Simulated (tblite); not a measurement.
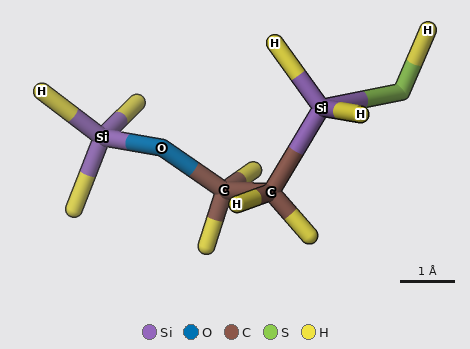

**Figure 1.** The structure as given in the input (stick view, seen at a tilt).

Geometry relaxation of C₂H₁₀OSSi₂ (part 1 of 2)

System: C₂H₁₀OSSi₂, SMILES [SiH3]OCC[SiH2]S.
Method: GFN2-xTB geometry optimisation, gas phase (tblite 0.8.0).

It belongs to a series of runs on one base structure; here: Se replaced by S.

Log:
```
step      E/eV     max force
  0    -550.28509    1.206
  1    -550.33933    0.556
  2    -550.36196    0.405
  3    -550.36974    0.352
  4    -550.37879    0.319
  5    -550.38595    0.298
  6    -550.39897    0.313
  7    -550.41227    0.255
  8    -550.42164    0.199
  9    -550.42620    0.122
 10    -550.42834    0.140
 11    -550.43084    0.144
 12    -550.43470    0.157
 13    -550.43895    0.177
 14    -550.44270    0.147
 15    -550.44576    0.132
 16    -550.44890    0.184
 17    -550.45215    0.161
 18    -550.45519    0.171
 19    -550.45788    0.136
 20    -550.46068    0.146
 21    -550.46419    0.209
 22    -550.46828    0.204
 23    -550.47175    0.138
 24    -550.47376    0.102
 25    -550.47477    0.082
 26    -550.47554    0.079
 27    -550.47634    0.065
 28    -550.47700    0.057
 29    -550.47746    0.065
 30    -550.47786    0.076
 31    -550.47838    0.078
 32    -550.47913    0.087
 33    -550.47996    0.097
 34    -550.48062    0.066
 35    -550.48110    0.067
 36    -550.48162    0.068
 37    -550.48234    0.087
 38    -550.48319    0.108
 39    -550.48391    0.081
 40    -550.48440    0.048
 41    -550.48479    0.067
 42    -550.48520    0.069
 43    -550.48563    0.053
 44    -550.48603    0.042
 45    -550.48642    0.044
 46    -550.48682    0.071
 47    -550.48723    0.075
 48    -550.48760    0.054
 49    -550.48795    0.042
 50    -550.48836    0.076
 51    -550.48897    0.108
 52    -550.48989    0.113
 53    -550.49100    0.080
 54    -550.49210    0.072
 55    -550.49307    0.062
 56    -550.49384    0.076
 57    -550.49440    0.054
 58    -550.49480    0.054
 59    -550.49511    0.056
 60    -550.49542    0.048
 61    -550.49581    0.055
 62    -550.49632    0.070
 63    -550.49689    0.068
 64    -550.49749    0.062
 65    -550.49797    0.050
 66    -550.49828    0.028
 67    -550.49843    0.030
 68    -550.49860    0.033
 69    -550.49881    0.035
 70    -550.49918    0.043
 71    -550.49972    0.056
 72    -550.50034    0.060
 73    -550.50085    0.049
 74    -550.50118    0.033
 75    -550.50140    0.032
 76    -550.50162    0.038
 77    -550.50193    0.052
 78    -550.50234    0.061
 79    -550.50276    0.050
 80    -550.50307    0.033
 81    -550.50325    0.032
 82    -550.50340    0.034
 83    -550.50361    0.049
 84    -550.50401    0.049
 85    -550.50442    0.033
 86    -550.50465    0.032
 87    -550.50481    0.029
 88    -550.50495    0.034
 89    -550.50510    0.030
 90    -550.50523    0.023
 91    -550.50536    0.029
 92    -550.50549    0.029
 93    -550.50567    0.044
 94    -550.50597    0.068
 95    -550.50642    0.090
 96    -550.50694    0.097
 97    -550.50741    0.078
 98    -550.50778    0.052
 99    -550.50809    0.052
100    -550.50845    0.066
101    -550.50903    0.068
102    -550.50975    0.080
103    -550.51056    0.060
104    -550.51114    0.048
105    -550.51149    0.049
106    -550.51175    0.051
107    -550.51212    0.064
108    -550.51268    0.079
109    -550.51331    0.084
110    -550.51383    0.040
111    -550.51417    0.044
112    -550.51433    0.028
113    -550.51441    0.028
114    -550.51457    0.030
115    -550.51471    0.042
116    -550.51488    0.042
117    -550.51503    0.031
118    -550.51517    0.028
119    -550.51528    0.021
120    -550.51538    0.022
121    -550.51547    0.028
122    -550.51556    0.025
123    -550.51566    0.031
124    -550.51578    0.023
125    -550.51590    0.026
126    -550.51599    0.022
127    -550.51606    0.017
128    -550.51612    0.018
129    -550.51619    0.022
130    -550.51626    0.021
131    -550.51632    0.025
132    -550.51637    0.023
133    -550.51642    0.017
134    -550.51646    0.011
135    -550.51649    0.010
```

Trajectory as extended XYZ (Å, eV, eV/Å), 30 of the 136 frames kept, from step=0 to step=135:
```
16
Properties=species:S:1:pos:R:3:forces:R:3 step=0 energy=-550.28509
Si   -2.6703    0.8976    0.5567   -0.0500   0.0890   0.1090
O    -1.2964   -0.0024    0.7071   -0.3150   0.3740  -0.5060
C    -0.6048   -0.4291   -0.4612   -0.5500  -0.1650   0.2900
C     0.6166   -1.2290   -0.0738   -0.2150  -0.7730   0.4470
Si    2.0434   -0.2646    0.6393    0.5600   0.5370   0.9230
S     2.8703    0.9827   -0.9098    0.3450   0.2190   0.3210
H    -3.2244    1.2133    1.8964    0.4850  -0.3120  -0.3750
H    -2.3487    2.1602   -0.1575   -0.0680  -0.3120   0.1160
H    -3.6669    0.1256   -0.2271    0.2200   0.1660   0.1230
H    -0.3441    0.4371   -1.0800    0.0360  -0.0400   0.0480
H    -1.2822   -1.0767   -1.0511    0.1090   0.2350   0.0970
H     0.3220   -1.9900    0.6808    0.0210   0.3940  -0.4310
H     0.9719   -1.7803   -0.9357   -0.0270  -0.1410  -0.2980
H     3.1259   -1.1795    1.0803   -0.2740   0.2000  -0.1440
H     1.6465    0.6119    1.7713    0.1220  -0.2400  -0.3810
H     3.8336    1.5322   -0.1387   -0.4000  -0.2320  -0.3400
16
Properties=species:S:1:pos:R:3:forces:R:3 step=5 energy=-550.38595
Si   -2.6817    0.9090    0.5439    0.0810  -0.0360  -0.0220
O    -1.3197    0.0297    0.6784    0.1470  -0.0710   0.0550
C    -0.6146   -0.4363   -0.4459   -0.0410   0.0020  -0.0390
C     0.6214   -1.2412   -0.0607   -0.1750  -0.1250   0.0570
Si    2.0561   -0.2469    0.6738   -0.1180  -0.0050   0.0310
S     2.8694    0.9844   -0.8930   -0.0360   0.0240  -0.0120
H    -3.1603    1.1712    1.8833    0.1810  -0.1240   0.2010
H    -2.3578    2.1417   -0.1551   -0.0210   0.2210  -0.1560
H    -3.6537    0.1415   -0.2214   -0.1810  -0.0630  -0.1450
H    -0.3362    0.4185   -1.0683    0.1040   0.0710  -0.0880
H    -1.2869   -1.0641   -1.0483    0.0170  -0.0190   0.0350
H     0.3101   -1.9912    0.6699    0.0360   0.0050  -0.0400
H     0.9598   -1.7830   -0.9489   -0.0280   0.0710   0.0620
H     3.1148   -1.1689    1.0741    0.0450  -0.0180   0.0340
H     1.6484    0.6182    1.7679   -0.0110   0.0670   0.0500
H     3.8234    1.5265   -0.1526    0.0010  -0.0010  -0.0250
16
Properties=species:S:1:pos:R:3:forces:R:3 step=9 energy=-550.42620
Si   -2.6817    0.9186    0.5165    0.0500  -0.0040   0.0600
O    -1.3127    0.0529    0.6637    0.0250  -0.0060  -0.0140
C    -0.6153   -0.4365   -0.4455    0.0270   0.0370  -0.0590
C     0.6028   -1.2519   -0.0447    0.0230   0.0070   0.0020
Si    2.0292   -0.2434    0.7014    0.0060  -0.0040   0.0310
S     2.8419    0.9834   -0.8798   -0.0430   0.0180   0.0210
H    -3.0249    1.0815    1.9182    0.0220   0.0050  -0.0020
H    -2.3801    2.1706   -0.1899   -0.1020  -0.0340   0.0210
H    -3.6793    0.1525   -0.2474    0.0330   0.0930   0.0370
H    -0.3002    0.4041   -1.0730    0.0000   0.0400  -0.0990
H    -1.2965   -1.0584   -1.0415    0.0200  -0.0180  -0.0340
H     0.2938   -2.0154    0.6664   -0.0280  -0.0370   0.0480
H     0.9382   -1.7677   -0.9457    0.1140  -0.0320   0.0280
H     3.1125   -1.1591    1.0781   -0.0860   0.0600   0.0410
H     1.6432    0.6528    1.7887   -0.0020  -0.0780  -0.0560
H     3.8214    1.5249   -0.1682   -0.0580  -0.0470  -0.0260
16
Properties=species:S:1:pos:R:3:forces:R:3 step=14 energy=-550.44270
Si   -2.6633    0.9210    0.5279   -0.0030   0.0100   0.0430
O    -1.2913    0.0609    0.6424    0.0450   0.0490  -0.0790
C    -0.6005   -0.4321   -0.4695    0.0010  -0.0780  -0.0200
C     0.6027   -1.2601   -0.0400    0.0010  -0.0100  -0.0620
Si    2.0124   -0.2436    0.7083   -0.0080   0.0330   0.0240
S     2.8021    0.9867   -0.8732   -0.0220   0.0310  -0.0560
H    -2.9652    1.0516    1.9400   -0.0050   0.0330   0.0290
H    -2.4312    2.1733   -0.1932    0.0200   0.0780   0.0390
H    -3.6776    0.1937   -0.2402   -0.0430  -0.0600   0.0290
H    -0.2879    0.4059   -1.1107    0.0250  -0.1130   0.0480
H    -1.2869   -1.0590   -1.0548    0.0260   0.0060  -0.0610
H     0.2778   -2.0242    0.6715   -0.0080   0.1160  -0.0900
H     0.9770   -1.7758   -0.9259   -0.0060  -0.0660   0.0020
H     3.0892   -1.1413    1.1046    0.0840  -0.0700   0.0580
H     1.6321    0.6448    1.7894   -0.0810   0.0650   0.1040
H     3.8028    1.5072   -0.1794   -0.0270  -0.0240  -0.0060
16
Properties=species:S:1:pos:R:3:forces:R:3 step=19 energy=-550.45788
Si   -2.6476    0.9288    0.5423   -0.0190   0.0120  -0.0650
O    -1.2625    0.0833    0.6013   -0.0460  -0.0240  -0.0350
C    -0.5853   -0.4438   -0.5038    0.0430   0.0480  -0.0400
C     0.6127   -1.2654   -0.0529    0.0050  -0.0090   0.0320
Si    2.0001   -0.2346    0.7312   -0.0380  -0.0210  -0.0260
S     2.7544    0.9960   -0.8771   -0.0490  -0.0640   0.0870
H    -2.9082    1.0356    1.9684    0.0180   0.0250  -0.0460
H    -2.4727    2.1988   -0.1741    0.0520   0.0120   0.0980
H    -3.6857    0.2126   -0.2142    0.0270  -0.0580   0.0950
H    -0.2597    0.3796   -1.1465    0.0580   0.0440  -0.1150
H    -1.2746   -1.0659   -1.0907    0.0060  -0.0200   0.0220
H     0.2570   -2.0073    0.6592    0.0170  -0.0580   0.0590
H     1.0120   -1.8080   -0.9124   -0.0530   0.0260  -0.0090
H     3.0820   -1.1346    1.1451   -0.0390   0.0770  -0.0170
H     1.5949    0.6509    1.8160   -0.0260  -0.0270  -0.0270
H     3.7755    1.4830   -0.1946    0.0430   0.0380  -0.0110
16
Properties=species:S:1:pos:R:3:forces:R:3 step=23 energy=-550.47175
Si   -2.6348    0.9385    0.5424    0.0410  -0.0260   0.0470
O    -1.2452    0.1001    0.5464    0.0490   0.0560  -0.0880
C    -0.5633   -0.4438   -0.5496    0.0060  -0.0480   0.0270
C     0.6178   -1.2749   -0.0578   -0.0930  -0.0220   0.0090
Si    1.9761   -0.2309    0.7569   -0.1050  -0.0400  -0.0530
S     2.7025    0.9930   -0.8561    0.0490   0.0530  -0.0230
H    -2.8489    1.0314    1.9795    0.0250   0.0050  -0.0500
H    -2.4895    2.2366   -0.1233    0.0280  -0.0130   0.0100
H    -3.6922    0.2019   -0.1595    0.0060  -0.0130   0.0160
H    -0.2122    0.3614   -1.2136   -0.0690  -0.0950   0.0720
H    -1.2573   -1.0786   -1.1217    0.0720   0.0690  -0.0070
H     0.2435   -2.0045    0.6616   -0.0070  -0.0010  -0.0310
H     1.0254   -1.8334   -0.9048   -0.0130   0.0600   0.0560
H     3.0670   -1.1056    1.1795    0.0370   0.0060   0.0170
H     1.5462    0.6485    1.8343   -0.0420  -0.0120   0.0030
H     3.7575    1.4694   -0.2171    0.0180   0.0210  -0.0050
16
Properties=species:S:1:pos:R:3:forces:R:3 step=28 energy=-550.47700
Si   -2.6211    0.9418    0.5455   -0.0120   0.0120  -0.0140
O    -1.2237    0.1250    0.5114   -0.0040  -0.0160   0.0310
C    -0.5542   -0.4508   -0.5698    0.0080   0.0000  -0.0100
C     0.6092   -1.2848   -0.0551    0.0240  -0.0120   0.0020
Si    1.9525   -0.2302    0.7663    0.0190   0.0340  -0.0380
S     2.6796    1.0026   -0.8491   -0.0150  -0.0100   0.0180
H    -2.7973    1.0204    1.9851    0.0030   0.0130   0.0320
H    -2.5001    2.2518   -0.1004    0.0110  -0.0130  -0.0180
H    -3.6936    0.2011   -0.1301    0.0300   0.0000   0.0090
H    -0.1925    0.3374   -1.2410    0.0310   0.0170  -0.0260
H    -1.2451   -1.0795   -1.1465   -0.0520  -0.0080   0.0220
H     0.2252   -2.0119    0.6594   -0.0250  -0.0200  -0.0080
H     1.0348   -1.8389   -0.8925    0.0030  -0.0230  -0.0090
H     3.0586   -1.0840    1.2005   -0.0070   0.0180  -0.0110
H     1.5095    0.6438    1.8430   -0.0450  -0.0070  -0.0070
H     3.7507    1.4650   -0.2293    0.0290   0.0170   0.0260
16
Properties=species:S:1:pos:R:3:forces:R:3 step=33 energy=-550.47996
Si   -2.6120    0.9446    0.5512    0.0420  -0.0020   0.0320
O    -1.2125    0.1292    0.5089    0.0170   0.0100  -0.0080
C    -0.5522   -0.4551   -0.5765   -0.0170   0.0070   0.0140
C     0.6069   -1.2946   -0.0572   -0.0170   0.0070  -0.0440
Si    1.9437   -0.2229    0.7577   -0.0470  -0.0550   0.0650
S     2.6828    1.0150   -0.8435    0.0280   0.0390   0.0010
H    -2.7864    1.0316    1.9935    0.0200   0.0040  -0.0260
H    -2.4898    2.2509   -0.1010   -0.0040  -0.0070  -0.0190
H    -3.6806    0.1927   -0.1150    0.0010   0.0010  -0.0040
H    -0.1804    0.3270   -1.2529   -0.0360  -0.0230   0.0200
H    -1.2583   -1.0779   -1.1440    0.0250   0.0120   0.0200
H     0.2101   -2.0221    0.6522    0.0530   0.0350  -0.0030
H     1.0372   -1.8500   -0.8912   -0.0110  -0.0230  -0.0190
H     3.0552   -1.0648    1.1998    0.0000   0.0120  -0.0080
H     1.4693    0.6330    1.8367   -0.0160   0.0060  -0.0250
H     3.7594    1.4722   -0.2217   -0.0380  -0.0220   0.0050
16
Properties=species:S:1:pos:R:3:forces:R:3 step=37 energy=-550.48234
Si   -2.5935    0.9495    0.5598   -0.0110  -0.0030  -0.0440
O    -1.1919    0.1418    0.4959    0.0360   0.0090   0.0370
C    -0.5478   -0.4592   -0.5883    0.0060  -0.0130  -0.0070
C     0.6046   -1.3044   -0.0682    0.0270  -0.0040   0.0160
Si    1.9219   -0.2236    0.7639    0.0380   0.0470  -0.0620
S     2.6708    1.0302   -0.8319   -0.0670  -0.0380   0.0370
H    -2.7472    1.0323    2.0030    0.0160   0.0150   0.0040
H    -2.4939    2.2531   -0.1019    0.0070  -0.0020  -0.0030
H    -3.6683    0.1935   -0.0947    0.0150   0.0010   0.0160
H    -0.1696    0.3101   -1.2725   -0.0280   0.0320  -0.0210
H    -1.2636   -1.0766   -1.1446   -0.0240  -0.0320  -0.0190
H     0.2041   -2.0239    0.6450    0.0190  -0.0180   0.0210
H     1.0423   -1.8695   -0.8918   -0.0300   0.0180  -0.0320
H     3.0486   -1.0416    1.2075    0.0020  -0.0140   0.0140
H     1.4211    0.6284    1.8320   -0.0140   0.0110   0.0010
H     3.7550    1.4688   -0.2160    0.0070  -0.0070   0.0420
16
Properties=species:S:1:pos:R:3:forces:R:3 step=42 energy=-550.48520
Si   -2.5760    0.9507    0.5612    0.0060   0.0130   0.0150
O    -1.1705    0.1465    0.5056   -0.0270  -0.0030  -0.0130
C    -0.5494   -0.4645   -0.5882   -0.0120   0.0090   0.0080
C     0.6067   -1.3118   -0.0788   -0.0080   0.0110  -0.0100
Si    1.9138   -0.2196    0.7552   -0.0120  -0.0330   0.0360
S     2.6660    1.0446   -0.8175    0.0240   0.0530  -0.0380
H    -2.7295    1.0503    2.0041    0.0200   0.0160  -0.0110
H    -2.4807    2.2465   -0.1160    0.0090   0.0000  -0.0060
H    -3.6492    0.1851   -0.0816    0.0030  -0.0160   0.0040
H    -0.1829    0.3055   -1.2799   -0.0040  -0.0260  -0.0070
H    -1.2787   -1.0794   -1.1329    0.0120  -0.0090   0.0210
H     0.2150   -2.0292    0.6425    0.0060  -0.0060  -0.0190
H     1.0294   -1.8780   -0.9091    0.0170   0.0240  -0.0030
H     3.0460   -1.0275    1.2063   -0.0200  -0.0020   0.0190
H     1.3790    0.6234    1.8161    0.0220  -0.0130  -0.0040
H     3.7532    1.4662   -0.1899   -0.0350  -0.0170   0.0070
16
Properties=species:S:1:pos:R:3:forces:R:3 step=47 energy=-550.48723
Si   -2.5575    0.9594    0.5656   -0.0070  -0.0050  -0.0050
O    -1.1529    0.1575    0.4928    0.0160   0.0000   0.0000
C    -0.5481   -0.4708   -0.5986   -0.0050  -0.0250  -0.0100
C     0.6073   -1.3178   -0.0894    0.0020  -0.0040  -0.0060
Si    1.8980   -0.2175    0.7557   -0.0040   0.0290  -0.0310
S     2.6444    1.0703   -0.8095   -0.0250  -0.0480   0.0520
H    -2.6792    1.0661    2.0099   -0.0010   0.0260   0.0140
H    -2.4773    2.2504   -0.1209    0.0010   0.0070  -0.0130
H    -3.6319    0.1769   -0.0546   -0.0110   0.0020   0.0080
H    -0.1838    0.2847   -1.3072   -0.0040  -0.0080   0.0070
H    -1.2847   -1.0904   -1.1259   -0.0220  -0.0170   0.0010
H     0.2175   -2.0385    0.6296   -0.0020  -0.0080  -0.0270
H     1.0346   -1.8786   -0.9205    0.0220   0.0140  -0.0050
H     3.0311   -1.0114    1.2278   -0.0040  -0.0020  -0.0080
H     1.3402    0.6150    1.8109    0.0200   0.0100   0.0230
H     3.7347    1.4536   -0.1685    0.0230   0.0290   0.0010
16
Properties=species:S:1:pos:R:3:forces:R:3 step=51 energy=-550.48897
Si   -2.5519    0.9637    0.5665    0.0320   0.0000   0.0040
O    -1.1480    0.1573    0.4980   -0.0010  -0.0100  -0.0260
C    -0.5563   -0.4790   -0.5973    0.0090   0.0000  -0.0050
C     0.6078   -1.3182   -0.0997    0.0110  -0.0210   0.0040
Si    1.8914   -0.2149    0.7498   -0.0210  -0.0380   0.0990
S     2.6407    1.0776   -0.7970    0.0530   0.0370  -0.0340
H    -2.6657    1.0935    2.0108   -0.0050   0.0160  -0.0160
H    -2.4652    2.2473   -0.1366   -0.0140  -0.0210  -0.0040
H    -3.6233    0.1683   -0.0437   -0.0120   0.0230   0.0180
H    -0.1962    0.2725   -1.3116   -0.0440   0.0030  -0.0230
H    -1.2985   -1.1047   -1.1109   -0.0030   0.0170   0.0010
H     0.2258   -2.0490    0.6113    0.0050  -0.0370   0.0110
H     1.0424   -1.8659   -0.9354    0.0060   0.0040  -0.0220
H     3.0207   -1.0092    1.2311   -0.0010  -0.0080  -0.0220
H     1.3386    0.6121    1.8108   -0.0030   0.0170   0.0310
H     3.7301    1.4576   -0.1489   -0.0110   0.0180  -0.0180
16
Properties=species:S:1:pos:R:3:forces:R:3 step=56 energy=-550.49384
Si   -2.5067    0.9816    0.5748   -0.0090   0.0050  -0.0040
O    -1.1074    0.1712    0.4742   -0.0020  -0.0150   0.0310
C    -0.5654   -0.5101   -0.6203   -0.0010   0.0070   0.0030
C     0.6127   -1.3373   -0.1329   -0.0090   0.0350   0.0150
Si    1.8431   -0.2112    0.7715    0.0350   0.0470  -0.0490
S     2.6100    1.1133   -0.7527   -0.0240  -0.0380   0.0140
H    -2.5685    1.1727    2.0156    0.0070  -0.0090  -0.0140
H    -2.4547    2.2404   -0.1716   -0.0030   0.0020  -0.0260
H    -3.5965    0.1636    0.0306   -0.0160   0.0200   0.0280
H    -0.2344    0.2176   -1.3718    0.0150  -0.0170  -0.0220
H    -1.3343   -1.1433   -1.0823    0.0130  -0.0070  -0.0010
H     0.2444   -2.0999    0.5541    0.0220  -0.0020  -0.0410
H     1.0792   -1.8416   -0.9805   -0.0240   0.0050   0.0390
H     2.9820   -0.9881    1.2548    0.0230  -0.0370  -0.0030
H     1.2859    0.6099    1.8345   -0.0350  -0.0180   0.0210
H     3.7030    1.4703   -0.1008    0.0100   0.0230   0.0090
16
Properties=species:S:1:pos:R:3:forces:R:3 step=61 energy=-550.49581
Si   -2.4982    0.9885    0.5730   -0.0180   0.0090  -0.0050
O    -1.1048    0.1656    0.4825   -0.0210   0.0150  -0.0240
C    -0.5740   -0.5188   -0.6163   -0.0020   0.0150   0.0020
C     0.6158   -1.3321   -0.1401    0.0150  -0.0180  -0.0120
Si    1.8412   -0.2070    0.7741   -0.0100  -0.0440   0.0200
S     2.6113    1.1170   -0.7410    0.0210   0.0200  -0.0190
H    -2.5520    1.2039    2.0100    0.0100   0.0000  -0.0060
H    -2.4456    2.2313   -0.2019    0.0040  -0.0160  -0.0090
H    -3.5978    0.1673    0.0534   -0.0130   0.0190   0.0220
H    -0.2571    0.2009   -1.3822    0.0020   0.0140   0.0170
H    -1.3456   -1.1596   -1.0635    0.0170  -0.0130   0.0100
H     0.2632   -2.1179    0.5262   -0.0050   0.0100   0.0540
H     1.0847   -1.8200   -0.9937    0.0290   0.0060  -0.0350
H     2.9744   -1.0001    1.2508    0.0020  -0.0020  -0.0070
H     1.2805    0.6030    1.8456   -0.0150  -0.0290  -0.0060
H     3.6962    1.4867   -0.0799   -0.0150   0.0130  -0.0020
16
Properties=species:S:1:pos:R:3:forces:R:3 step=65 energy=-550.49797
Si   -2.4770    1.0045    0.5742   -0.0260  -0.0020   0.0090
O    -1.0894    0.1744    0.4656   -0.0080  -0.0080   0.0030
C    -0.5758   -0.5337   -0.6257   -0.0110  -0.0090  -0.0150
C     0.6250   -1.3363   -0.1574   -0.0230  -0.0260  -0.0100
Si    1.8239   -0.2100    0.7830    0.0110   0.0210  -0.0440
S     2.5970    1.1334   -0.7179   -0.0190  -0.0050   0.0080
H    -2.4937    1.2502    2.0082    0.0230   0.0140  -0.0230
H    -2.4392    2.2223   -0.2397    0.0010  -0.0070   0.0000
H    -3.6013    0.1794    0.1188   -0.0070   0.0070   0.0020
H    -0.2769    0.1693   -1.4131    0.0190   0.0250   0.0100
H    -1.3514   -1.1885   -1.0433   -0.0140  -0.0070  -0.0040
H     0.2840   -2.1353    0.4997   -0.0040  -0.0040   0.0150
H     1.1071   -1.7999   -1.0175    0.0010  -0.0140  -0.0090
H     2.9568   -1.0008    1.2571    0.0430  -0.0110   0.0170
H     1.2293    0.5708    1.8549    0.0060   0.0050   0.0220
H     3.6739    1.5091   -0.0497    0.0070   0.0190   0.0180
```

Timing: the GFN2-xTB geometry optimisation behind this (16 atoms in its input) needed 1.7 s of wall time on one thread of Arm Neoverse N1, with a peak memory of 0.18 GiB. The host was shared, so the time is rough.
